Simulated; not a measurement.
**BCaO (doublet): density, localisation and related maps**

The calculation's input:

```
basis:
  gaussian: {orbitals: def2-TZVPD}
crystal:
  periodic: [false, false, false]
  atoms:
    - symbol: B
      position_ang: [0.000000, 0.000000, -0.452642]
    - symbol: Ca
      position_ang: [0.000000, 0.000000, 2.119312]
    - symbol: O
      position_ang: [0.000000, 0.000000, -1.666671]
total_charge: 0
output: {forces: true, orbitals: {seedname: orbitals}}
hamiltonian: {xc: {name: PBE0}}
magnetization: {spin_polarized: true, initial_magnetization: 1}
```

Run with:

```sh
dft run input.yaml --threads 1 --pin off --max-ram 2610MiB --events-out events.jsonl --progress --plain --runs-dir runs
```

Geometry: PBE0-D3(BJ)/pcseg-1.

Method: isolated molecule in a Gaussian basis; Kohn-Sham density functional theory, functional PBE0.

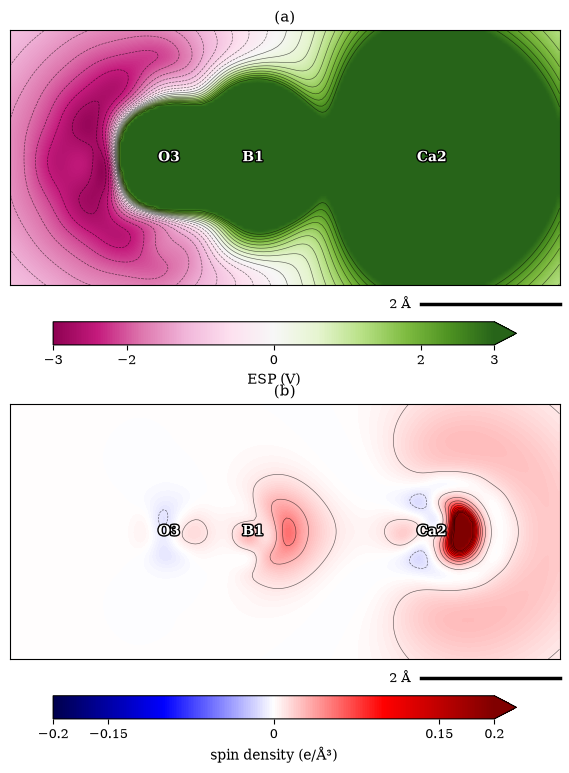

Figure 1. (a) molecular electrostatic potential; (b) spin density on a plane that holds the molecular axis.

What does the map show?

Answer. The plane passes through B, Ca and O nuclei.
The unpaired spin (1 electron) lies mostly on Ca2 (about 0.9), in electrons by Hirshfeld's partition.
In this plane, outside the dense part of the molecule, the potential is most negative (−2.9 V) near O3.

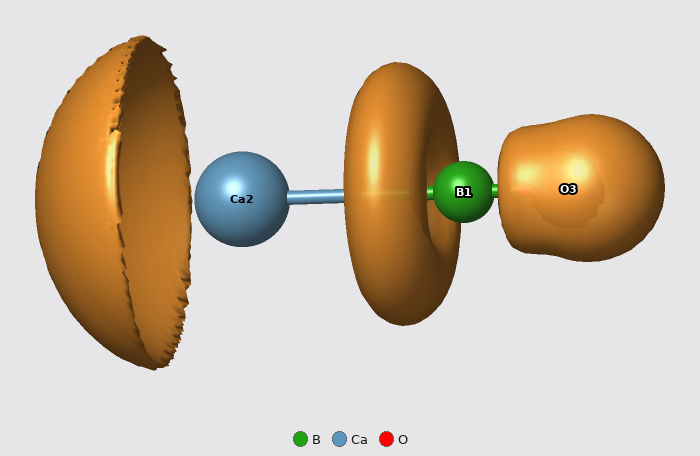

Figure 2. Isosurface of the electron localisation function at 0.75 (orange), seen from one side. Only the valence region is drawn (cores and ρ < 0.01 e/Å³ removed).

Where are the electrons localised?

Answer. The surface consists of one lobe of the valence shell of B pointing towards Ca (polar bonds), one region on O in which the atom's valence shell and bonds are merged and one region wrapped around Ca (its valence shell). Profiles from the grid: B–O (1.21 Å): the ELF peaks at about 0.85 between the atoms: a polar covalent bond. Ca–B (2.57 Å): the ELF peaks at about 1 in the valence shell of B, 0.8 Å from its nucleus, and is about 0.50 at the midpoint.

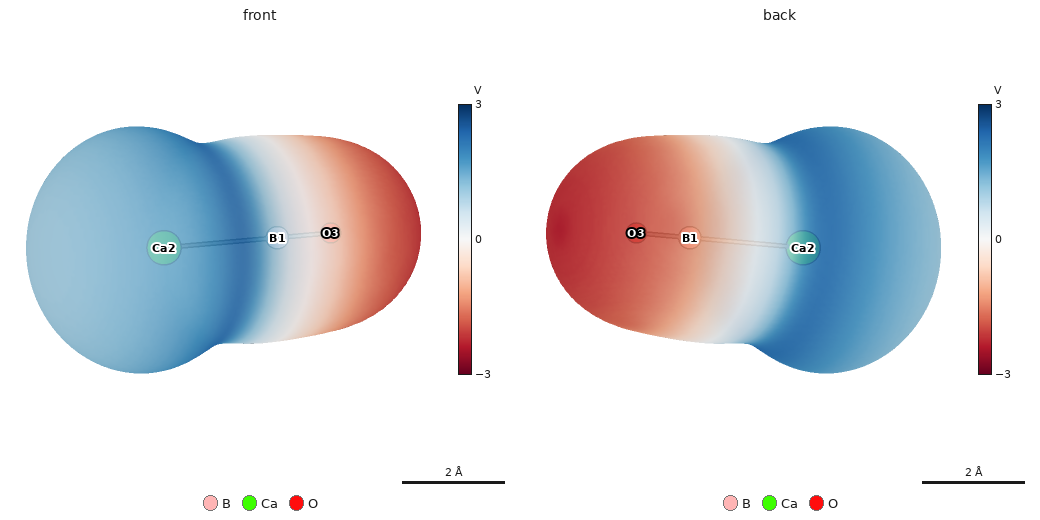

Figure 3. The electrostatic potential painted on the density surface at 0.001 e/bohr³, seen from the front and from behind; the colour scale runs from red (negative) to blue (positive).

Which sites attract a positive test charge, and which a negative one?

Answer. A positive charge is drawn to the negative regions and a negative charge to the positive ones. The most negative region (about −2.3 V, or −53 kcal/mol for a unit charge) lies over O3, the most positive (about +2.3 V, or +53 kcal/mol for a unit charge) over Ca2. O3 is a likely acceptor of a hydrogen bond.

Cost: the run behind this (3 atoms in its input) took 16 s of wall time on one thread of Arm Neoverse V1. The host was shared, so the time is rough. The program was a development build.
